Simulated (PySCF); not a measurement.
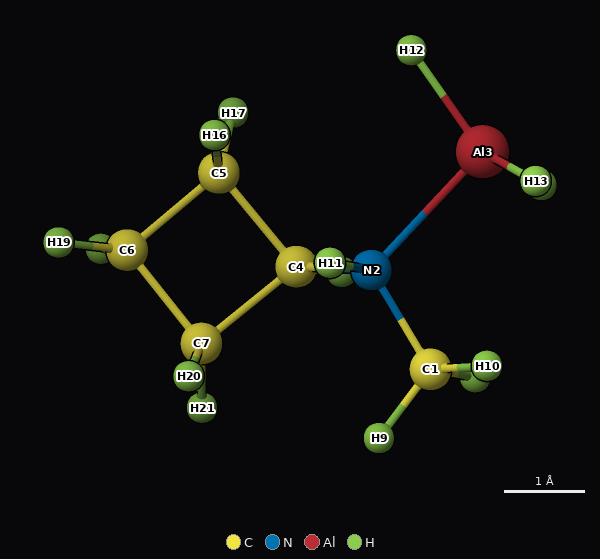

**Figure 1.** The structure (ball-and-stick view, seen at a tilt; atoms are numbered from 1 in the order of the input). Sticks mark near contacts.

## NMR shielding calculation of C5H14AlN

System: C5H14AlN.
Method: common gauge origin X3LYP/STO-3G NMR shielding, non-relativistic, gas phase (PySCF 2.14.0).

Some settings of this run were made unusual or wrong on purpose. The geometry comes from this level: GFN2-xTB. Figures and captions count atoms from 1; the log counts them from 0 in places.

Input
```
{"job": {"kind": "nmr", "xc": "X3LYP", "basis": "STO-3G", "pop": true, "gauge": [0, 0, 0], "scf": {"max_cycle": 58}}, "charge": 0, "multiplicity": 1}
C     -1.437015     1.303807     0.900837
N     -0.818609     0.027704     0.555988
Al    -2.296237    -1.107176    -0.300170
C      0.362965     0.191788    -0.277640
C      1.198733    -1.074510    -0.507420
C      2.469874    -0.277512    -0.172179
C      1.595475     0.875127     0.346941
H     -1.747628     1.799010    -0.018778
H     -0.759540     1.959621     1.452974
H     -2.329439     1.110412     1.495896
H     -0.533911    -0.434899     1.420591
H     -1.533267    -2.436666    -0.621216
H     -3.246841    -1.106780     0.958041
H     -2.655048    -0.152925    -1.498534
H      0.040935     0.658090    -1.211214
H      0.972344    -1.851413     0.220751
H      1.141301    -1.502595    -1.503846
H      3.041135    -0.006163    -1.056347
H      3.139699    -0.729747     0.555316
H      1.547905     0.902363     1.435189
H      1.838248     1.869409    -0.020948
```

The first line tells a small driver script what to run in PySCF; the rest is the geometry in Å.

Run as:
```bash
OMP_NUM_THREADS=1 python <driver script> task.json out
```

Output
```
final grid: 154136 points
cycle   1  E = -489.9359164569  dE =  4.870e-01  |g| = 2.453e-01  |ddm| = 5.347e+00
cycle   2  E = -489.9510734089  dE = -1.516e-02  |g| = 1.667e-01  |ddm| = 6.178e-01
cycle   3  E = -489.9593423515  dE = -8.269e-03  |g| = 2.972e-02  |ddm| = 2.471e-01
cycle   4  E = -489.9595748917  dE = -2.325e-04  |g| = 8.698e-03  |ddm| = 4.585e-02
cycle   5  E = -489.9595980766  dE = -2.318e-05  |g| = 1.234e-03  |ddm| = 1.301e-02
cycle   6  E = -489.9595985273  dE = -4.506e-07  |g| = 3.888e-04  |ddm| = 2.163e-03
cycle   7  E = -489.9595985735  dE = -4.622e-08  |g| = 5.292e-05  |ddm| = 5.767e-04
cycle   8  E = -489.9595985743  dE = -8.291e-10  |g| = 1.673e-05  |ddm| = 9.288e-05
converged SCF energy = -489.9595985743

GIAO shielding tensors (ppm)
atom      isotropic    diamagn.    paramagn.     s11        s22        s33       span
  0 C      193.362     353.653    -160.291    135.235    191.291    253.560    118.325
  1 N      340.559     551.121    -210.562    301.735    311.991    407.950    106.215
  2 Al     418.334     837.390    -419.056    394.789    420.662    439.551     44.763
  3 C      314.640     509.664    -195.024    238.826    327.828    377.267    138.440
  4 C      245.578     409.100    -163.522    179.095    274.084    283.555    104.460
  5 C      181.630     323.053    -141.423    144.216    188.171    212.503     68.287
  6 C      231.381     391.518    -160.137    179.163    254.704    260.274     81.111
  7 H       60.897      68.615      -7.718      4.648     17.214    160.830    156.183
  8 H       50.672      57.124      -6.453    -37.052     47.528    141.538    178.590
  9 H       -7.383     -14.605       7.223    -91.755    -45.575    115.182    206.937
 10 H      115.743     137.837     -22.095     34.905     98.338    213.984    179.079
 11 H       58.033      67.096      -9.063    -45.529     60.861    158.766    204.295
 12 H      -15.911     -15.635      -0.276    -99.781    -56.517    108.566    208.347
 13 H       46.068      53.632      -7.564    -40.794     27.919    151.079    191.873
 14 H      121.993     148.057     -26.064     58.937    120.587    186.455    127.518
 15 H       85.773     101.189     -15.415      4.476     77.163    175.680    171.204
 16 H       44.664      50.171      -5.507    -31.535     29.318    136.209    167.744
 17 H      -16.874     -28.876      12.002    -87.062    -66.704    103.144    190.207
 18 H      -23.397     -36.218      12.821    -95.469    -74.449     99.727    195.196
 19 H       67.958      80.055     -12.097     -8.294     54.689    157.479    165.773
 20 H       23.962      25.190      -1.229    -42.503     -2.357    116.745    159.249
```

What the run reported

```json
{"quantity": "outcome", "value": "converged"}
{"quantity": "total energy", "value": "−489.959599 hartree"}
{"quantity": "HOMO", "value": "−4.04 eV"}
{"quantity": "LUMO", "value": "7.42 eV"}
{"quantity": "dipole moment", "value": "5.18 D"}
{"quantity": "isotropic shielding, C", "value": "181.6 to 314.6 ppm"}
{"quantity": "isotropic shielding, N", "value": "340.6 ppm"}
{"quantity": "isotropic shielding, Al", "value": "418.3 ppm"}
{"quantity": "isotropic shielding, H", "value": "−23.4 to 122.0 ppm"}
{"quantity": "hardware", "value": "1 CPU thread, shared host"}
{"quantity": "wall time", "value": "4.6 s"}
{"quantity": "peak memory", "value": "0.48 GiB"}
```

What went wrong

Some settings of this run were drawn to be unusual or wrong; see gauge = [0, 0, 0]. It converged; results that depend on the unusual settings are not reference values.

Hardware: one thread of Arm Neoverse V1. The machine was shared with other jobs.
